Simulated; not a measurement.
Geometry relaxation of Si3Br2

- system: Si3Br2 (P-3m1, 5 atoms in the cell)
- method: DFT, PBE, paw_fr, spin-orbit coupling

The structure was built on a prototype by a generator; it need not be a known phase. The run did not end well. Figures and captions count atoms from 1; the log counts them from 0 in places.

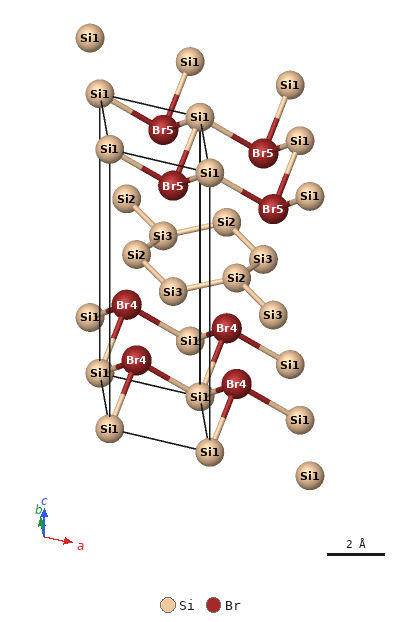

**Figure 1.** The structure as given in the input (ball-and-stick view of the cell of the calculation, repeated 2 × 2 × 1, seen at an oblique angle; atoms are numbered from 1 in the order of the input). Near neighbours in the crystal (not all of them lie inside the picture): Si has 6 Br at 2.77 Å; Si has 3 Si at 2.29 Å; Br has 3 Si at 2.77 Å.

Outcome:

- outcome: stopped at the time limit
- space group (tolerance 0.01 Å): P-3m1 (164)
- hardware: 1 thread of Arm Neoverse V2, 24 GiB of memory available, shared host
- wall time: 5.5 min
- peak memory: 2.2 GiB

What went wrong:

Settings chosen away from the usual ones: kpoints.mp_grid.grid set to [10, 10, 3] (from [12, 12, 4]); crystal.symmetry set to {"detect": false}; hamiltonian.pseudopotentials set to {"kind": "paw_fr"}; magnetization set to {"noncollinear": true, "spin_orbit": true}. The run was cut off by its time limit, so the output is incomplete.

Input file:
```yaml
crystal:
  lattice:
    - [3.9001212712, 0.0, 0.0]
    - [-1.9500606356, 3.3776040987, 0.0]
    - [0.0, 0.0, 11.4625387822]
  atoms:
    - { symbol: Si, position: [0.0, 0.0, 0.0] }
    - { symbol: Si, position: [0.3333333333, 0.6666666667, 0.5190701024] }
    - { symbol: Si, position: [0.6666666667, 0.3333333333, 0.4809298976] }
    - { symbol: Br, position: [0.3333333333, 0.6666666667, 0.1400567522] }
    - { symbol: Br, position: [0.6666666667, 0.3333333333, 0.8599432478] }
  symmetry: { detect: false }
basis:
  ecutwfc: 420
kpoints:
  mp_grid: { grid: [10, 10, 3] }
hamiltonian:
  xc: pbe
  pseudopotentials: { kind: paw_fr }
scf:
  occupations: { method: gaussian, width: 0.1 }
output:
  forces: true
  eigenvalues: true
  stress: true
relax:
  adjacent_minimum: "off"
  f_tol: 0.01
  max_steps: 80
  cell: { stress_tol: 0.05 }
magnetization:
  noncollinear: true
  spin_orbit: true
```

Command:
```bash
dft run input.yaml --threads 1 --pin off --max-ram 2560MiB --backend cpu --events-out ev --progress --plain --runs-dir out
```

Output:
```
The last accepted step is kept in [file] (removed where the run ends without a failure and the disk answers)
the start keeps a symmetry that the run doesn't impose, so 5 atoms are moved at random by 1.00e-2 Å, to let the relaxation leave a saddle point. relax.escape_saddle: false keeps them in place
Engine: dft, aarch64-unknown-linux-gnu
Pseudopotentials: kind: paw_fr
Pseudopotential: Si, paw_fr, valence charge 4, recommended cutoff 420 eV (normal), Si.paw#standard-fr
Pseudopotential: Br, paw_fr, valence charge 7, recommended cutoff 420 eV (normal), Br.paw#standard-fr
Functional definition: PBE
  parameter kappa = 0.804
  parameter beta = 0.06672455060314922
  exchange = pbe_x(kappa = kappa, mu = beta*pi^2/3)
  correlation = pbe_c(beta = beta)
non-collinear run that drives no moment, with spin-orbit: no starting moment large enough to seed its density (crystal.atoms[].spin), no starting occupations that ask for one, no magnetisation constraint and no magnetic field, so the semilocal B_xc is pinned to zero
Crystal: 5 atoms, lattice volume = 150.997 Å³
Basis set: ecut = 420 eV, 2991 PW (Γ), exchange–correlation on 54×54×160 points (8 copies of the dense FFT grid, shifted against one another)
Bands: 36, of which v1, the nominal top of the filled ones, is band 26 counted from 1 (25 counted from 0)
Symmetry: 1 space group operations
k-points: 300
Projection manifold: j_resolved (fully-relativistic pseudo-atomic orbitals)
Non-local potential: Si, projectors of the file, l = 0: 2, l = 1: 4, l = 2: 4
Non-local potential: Br, projectors of the file, l = 0: 2, l = 1: 4, l = 2: 4
PAW form: soft (Blöchl's): semilocal exchange-correlation on the pseudo side does not see the compensation charge
PAW one-centre angular grid: Si, 110 points (default); XC on 64 Gauss nodes
PAW one-centre angular grid: Br, 110 points (default); XC on 64 Gauss nodes
Initial density: superposition of atomic densities (chi_scale 0.1, normalization cell), built separately for each of the 2 bonded fragments (scf.initial_density.interfragment_charge_transfer: auto; true builds it for the cell as a whole; a typed value also counts as a typed key of the start: scf.initial_density.chi_scale says what that changes, if anything)
Initial wavefunctions: pseudopotential atomic-orbital guess
Functional: x = pbe(κ = 0.804, μ = 0.2195149727645171), c = pbe(β = 0.06672455060314922)
SCF iter   1: F=—  HF=-7474.453417 eV  |F-HF|=—  |Δ(HF+E_count)|=         —  Δρ=2.53e-2  dr2=1.36e0  dr2_m=4.97e-10 (ungated)  ethr=3.10e-3  |M|=2.81e-6 ∫|m|=1.03e-4 μB  |m|>n=0.0e0 m-floor=0.0e0 τ_xc=0.0e0  β_m=0.30  ⟨swp⟩=8.9  Hψ=65859  notcnv=0
preconditioner: auto → Resta (q_TF=auto, 2.035 Å⁻¹)  ε∞=4.5  [insulator: Δε(μ)=0.742 eV  Ē_g=8.098 eV  σ=0.100 eV  W_gap=1.00  n_scr=24 (ndim 8)  ℏωp=15.2 eV  f_vac=0.011  D(μ)=0.00/eV (n_scr^D=0)  ε∞_Penn≈4.5]
spin=Noncollinear: Resta preconditioning applied to the charge; magnetization (m_x, m_y, m_z) channels mix plain (no charge-response kernel on spin).
SCF iter   2: F=—  HF=-7474.272046 eV  |F-HF|=—  |Δ(HF+E_count)|=   1.81e-1  Δρ=1.84e-2  dr2=6.82e-1  dr2_m=8.65e-11 (ungated)  ethr=3.10e-3  |M|=3.78e-8 ∫|m|=2.20e-5 μB  |m|>n=0.0e0 m-floor=0.0e0 τ_xc=0.0e0  β_m=0.65  ⟨swp⟩=1.0  Hψ=13200  notcnv=0
SCF iter   3: F=—  HF=-7474.094029 eV  |F-HF|=—  |Δ(HF+E_count)|=   1.78e-1  Δρ=1.84e-3  dr2=1.06e-2  dr2_m=8.19e-10 (ungated)  ethr=2.62e-3  |M|=4.71e-8 ∫|m|=7.82e-6 μB  |m|>n=0.0e0 m-floor=0.0e0 τ_xc=0.0e0  β_m=0.72  ⟨swp⟩=2.3  Hψ=17939  notcnv=0
SCF iter   4: F=—  HF=-7474.095872 eV  |F-HF|=—  |Δ(HF+E_count)|=   1.84e-3  Δρ=7.17e-4  dr2=2.29e-3  dr2_m=2.83e-11 (ungated)  ethr=4.07e-5  |M|=3.85e-8 ∫|m|=2.23e-6 μB  |m|>n=0.0e0 m-floor=0.0e0 τ_xc=0.0e0  β_m=0.86  ⟨swp⟩=2.8  Hψ=19857  notcnv=0  defer=1050
SCF iter   5: F=—  HF=-7474.096968 eV  |F-HF|=—  |Δ(HF+E_count)|=   1.10e-3  Δρ=3.39e-4  dr2=8.43e-4  dr2_m=8.87e-13 (ungated)  ethr=8.79e-6  |M|=4.73e-8 ∫|m|=1.21e-6 μB  |m|>n=0.0e0 m-floor=0.0e0 τ_xc=0.0e0  β_m=0.81  ⟨swp⟩=2.0  Hψ=16132  notcnv=0  defer=1050
SCF iter   6: F=—  HF=-7474.096984 eV  |F-HF|=—  |Δ(HF+E_count)|=   1.58e-5  Δρ=1.27e-4  dr2=8.53e-5  dr2_m=1.12e-12 (ungated)  ethr=3.24e-6  |M|=2.83e-8 ∫|m|=9.86e-7 μB  |m|>n=0.0e0 m-floor=0.0e0 τ_xc=0.0e0  β_m=0.89  ⟨swp⟩=2.3  Hψ=13381  notcnv=0  defer=1050
SCF iter   7: F=—  HF=-7474.097031 eV  |F-HF|=—  |Δ(HF+E_count)|=   4.72e-5  Δρ=4.03e-5  dr2=6.48e-6  dr2_m=1.54e-13 (ungated)  ethr=3.28e-7  |M|=9.98e-9 ∫|m|=3.36e-7 μB  |m|>n=0.0e0 m-floor=0.0e0 τ_xc=0.0e0  β_m=0.94  ⟨swp⟩=2.1  Hψ=15028  notcnv=0  defer=1050
SCF iter   8: F=—  HF=-7474.097035 eV  |F-HF|=—  |Δ(HF+E_count)|=   3.35e-6  Δρ=1.55e-5  dr2=8.37e-7  dr2_m=1.97e-14 (ungated)  ethr=2.49e-8  |M|=1.28e-8 ∫|m|=1.48e-7 μB  |m|>n=0.0e0 m-floor=0.0e0 τ_xc=0.0e0  β_m=0.93  ⟨swp⟩=2.0  Hψ=16364  notcnv=0  defer=1050
SCF iter   9: F=—  HF=-7474.097035 eV  |F-HF|=—  |Δ(HF+E_count)|=   2.23e-7  Δρ=5.55e-6  dr2=1.05e-7  dr2_m=2.39e-15 (ungated)  ethr=3.22e-9  |M|=1.47e-8 ∫|m|=1.34e-7 μB  |m|>n=0.0e0 m-floor=0.0e0 τ_xc=0.0e0  β_m=0.90  ⟨swp⟩=2.0  Hψ=16233  notcnv=0  defer=1050
```

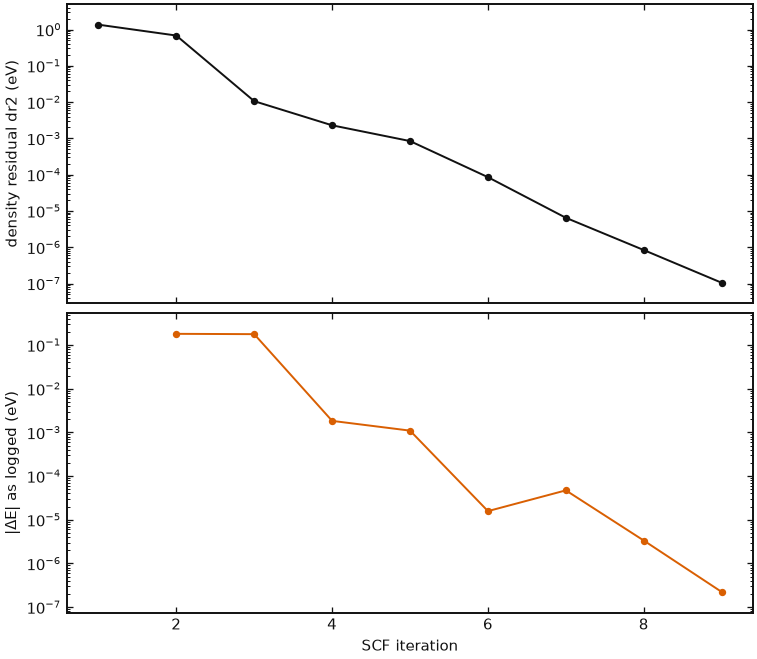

**Figure 2.** Convergence of the self-consistent field: density residual dr2 and size of the energy change against the SCF iteration. The run ended after 9 iterations.
